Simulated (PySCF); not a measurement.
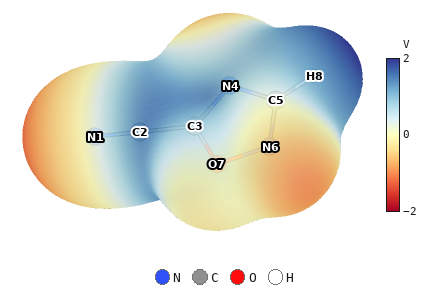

The picture shows: C₃HN₃O. The electrostatic potential painted on the density surface at 0.002 e/bohr³, seen at a tilt; the colour scale runs from red (negative) to blue (positive).

Geometry: GFN2-xTB.

The calculation used PBE0/def2-SVPD, SCF density, gas phase (PySCF).

```yaml
atoms:
  - { symbol: N, position_ang: [3.0644, -0.1323, 0.5409] }
  - { symbol: C, position_ang: [1.9433, -0.0546, 0.3306] }
  - { symbol: C, position_ang: [0.5569, 0.0346, 0.0753] }
  - { symbol: N, position_ang: [-0.3647, -0.8023, 0.4657] }
  - { symbol: C, position_ang: [-1.4930, -0.2540, -0.0393] }
  - { symbol: N, position_ang: [-1.2806, 0.8490, -0.6976] }
  - { symbol: O, position_ang: [0.0461, 1.0537, -0.6347] }
  - { symbol: H, position_ang: [-2.4634, -0.6846, 0.0901] }
```

### Where is the surface potential most negative and most positive?

The most negative region (about −1.3 V, or −30 kcal/mol for a unit charge) lies over N1, the most positive (about +1.9 V, or +44 kcal/mol for a unit charge) over H8. N1 is a likely acceptor of a hydrogen bond.

### How polar is the molecule by this calculation?

Its dipole moment is 2.57 D.

The TDDFT PBE0/def2-SVPD run behind this (8 atoms in its input) took 14 s of wall time on one thread of Arm Neoverse V2, with a peak memory of 0.65 GiB. The host was shared, so the time is rough.
